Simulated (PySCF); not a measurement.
# InEt2I (C4H10IIn): electronic structure

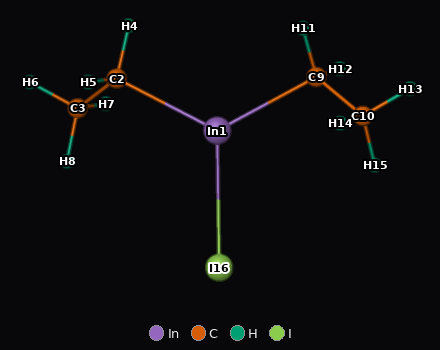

The molecule, with its atoms numbered as below. No frequency check shows the geometry to be a minimum.

Coordinates in Å:

```
In1     -0.8839    0.0360    0.0280
C2      -2.0135   -1.8981    0.4388
C3      -1.4395   -3.0771   -0.3268
H4      -3.0474   -1.6977    0.1481
H5      -1.9862   -2.0785    1.5161
H6      -2.0036   -3.9858   -0.1059
H7      -1.4840   -2.9044   -1.4042
H8      -0.3977   -3.2524   -0.0509
C9      -1.8547    2.0532   -0.3883
C10     -1.0533    3.2253    0.1472
H11     -2.8453    2.0017    0.0695
H12     -1.9797    2.1236   -1.4717
H13     -1.5493    4.1678   -0.0949
H14     -0.9496    3.1663    1.2325
H15     -0.0537    3.2490   -0.2915
I16      1.8448   -0.0825   -0.0027
```

## 1. Bonding charge

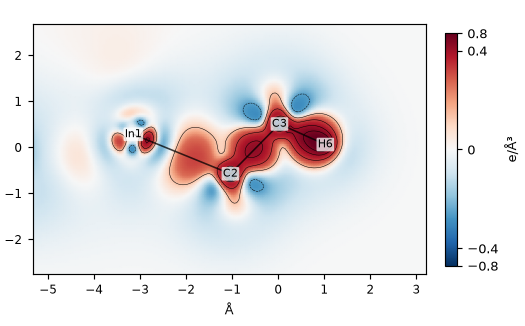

Deformation density (molecule less spherical, spin-averaged free atoms) in the plane of In1, C2, C3 and H6; colour scale in e/Å³, logarithmic beyond ±0.1; red: gain, blue: loss.

PySCF calculation, B3LYP/def2-TZVP, gas phase; geometry: GFN2-xTB. Core potentials replace the inner electrons of I and In; spin–orbit coupling isn't included.

**How much density has each bond in this plane gained at its critical point, relative to the free atoms?**

C3–H6: +0.70 e/Å³ at the bond critical point (bond length 1.09 Å, Mayer order 1.0). C2–C3: +0.47 e/Å³ at the bond critical point (bond length 1.52 Å, Mayer order 1.0). In1–C2: +0.13 e/Å³ at the bond critical point (bond length 2.28 Å, Mayer order 0.8). In all, 3.4 electrons gather in the regions of gain relative to the promolecule. A small or negative value marks a very polar bond, one between electron-rich atoms, whose free-atom densities already overlap strongly, a long bond to a heavier atom, or a closed-shell contact such as a hydrogen bond.

**Where do the Hirshfeld charges lie?**

The highest Hirshfeld charge is on In1 (+0.50 e), the lowest on I16 (−0.24 e).

```
atom  charge (e)
 In1       +0.50
  C2       −0.17
  C3       −0.12
  H4       +0.02
  H5       +0.03
  H6       +0.04
  H7       +0.03
  H8       +0.03
  C9       −0.17
 C10       −0.12
 H11       +0.02
 H12       +0.03
 H13       +0.04
 H14       +0.03
 H15       +0.03
 I16       −0.24
```

## 2. Bond critical points

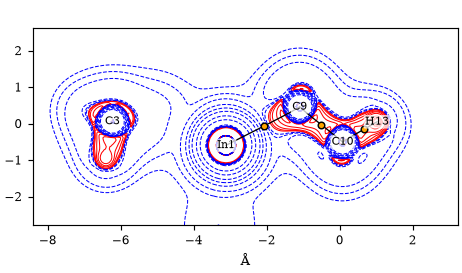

Negative Laplacian of the density (−∇²ρ) in the plane of In1, C3, C9, C10 and H13 (solid red lines positive, dashed blue lines negative, contours at ±0.02 to ±8 a.u.), with bond paths and bond critical points (dots).

**Sort the bonds in the plane by the sign of ∇²ρ at their critical points.**

Concentrated (∇²ρ < 0): C10–H13 (−0.95 a.u.); C9–C10 (−0.61 a.u.). Depleted (∇²ρ > 0): In1–C9 (+0.09 a.u., H = −0.025).

**Where along C10–H13 does the critical point lie?**

0.69 Å from C10 and 0.40 Å from H13.

## 3. Electrostatic potential

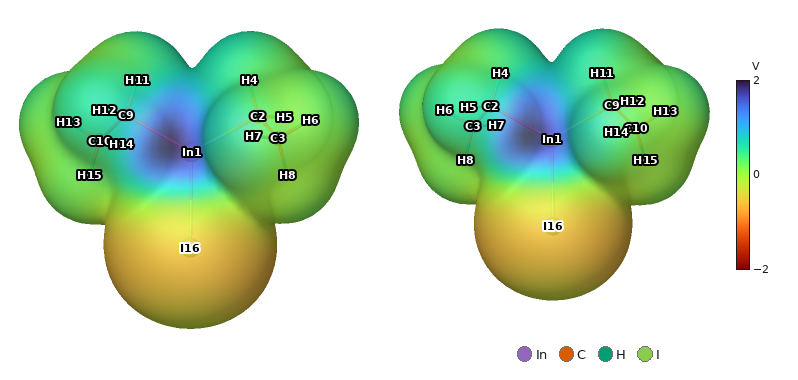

Electrostatic potential on the surface of electron density 0.001 a.u. (back view left, front view right).

**Where are the extremes of the potential on the surface?**

Highest: 1.99 V, over In1, off the plane of its three bonds (2.1 Å). Further maxima include 0.41 V, 1.4 Å from H6; 0.39 V, 1.4 Å from H13. Lowest: −0.67 V, 2.5 Å from I16. Further minima include −0.04 V, about equally far (1.7 Å) from H6 and H8, over C3 (2.0 Å); 0.09 V, 1.7 Å from H11. The surface is sampled at points, so like sites can differ by a few per cent and only the strongest of them is named.

## 4. Excited states

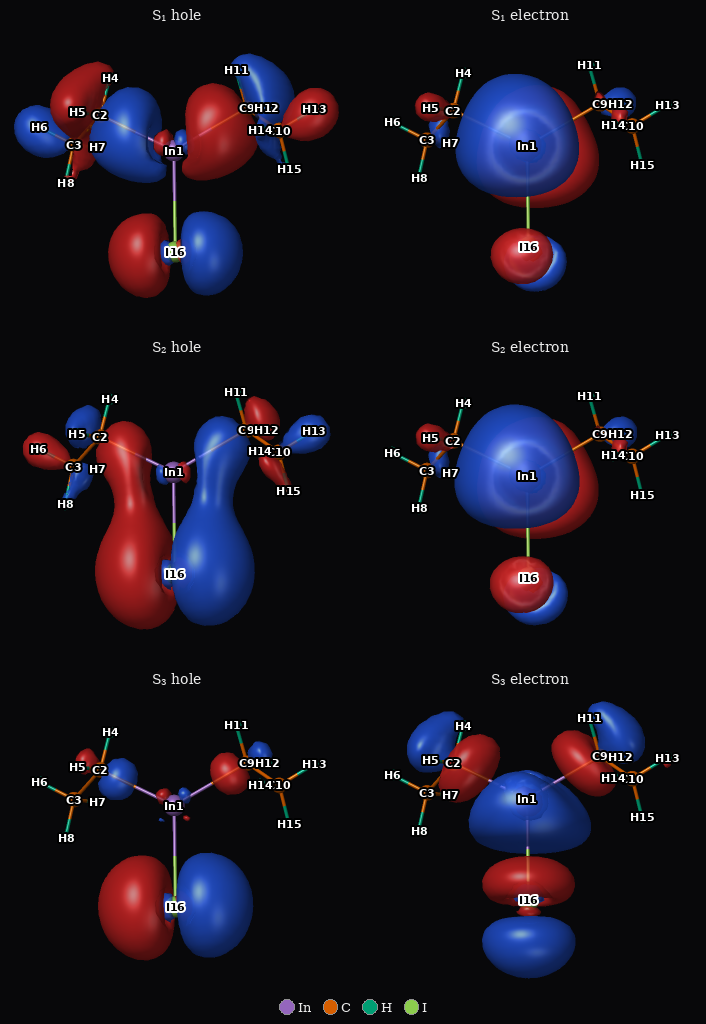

Leading natural transition orbitals (TDA singlet states).

Method: PBE0/def2-SVP; geometry: GFN2-xTB; program: PySCF. Core potentials replace the inner electrons of I and In; spin–orbit coupling isn't included. Without diffuse functions Rydberg states are missing, so the states' numbers hold for this basis only.

**Describe these excited states.**

By state:
- S₁: 3.92 eV (316 nm), f = 0.000 (very weak); the leading pair carries 100 %; hole on I16 (23 %), C2 and C9 (20 % each) and In1 (16 %), electron on In1 (71 %) and I16 (11 %); their centroids lie 0.0 Å apart.
- S₂: 4.72 eV (263 nm), f = 0.001 (very weak); the leading pair carries 100 %; hole on I16 (72 %) and In1 (10 %), electron on In1 (71 %) and I16 (11 %); their centroids lie 1.7 Å apart; S₃ lies within 0.1 eV of it.
- S₃: 4.80 eV (259 nm), f = 0.089; the leading pair carries 99 %; hole on I16 (84 %) and In1 (5 %), electron on In1 (37 %), I16 (28 %) and C2 and C9 (11 % each); their centroids lie 1.6 Å apart; S₂ and S₄ lie within 0.1 eV of it.

Run times: of two timed runs behind this (inputs of 16 atoms), the shorter needed 2.1 min of wall time and the longer 6.8 min, on one thread of AMD EPYC (Zen 3). The hosts were shared with other jobs, which can slow a run.
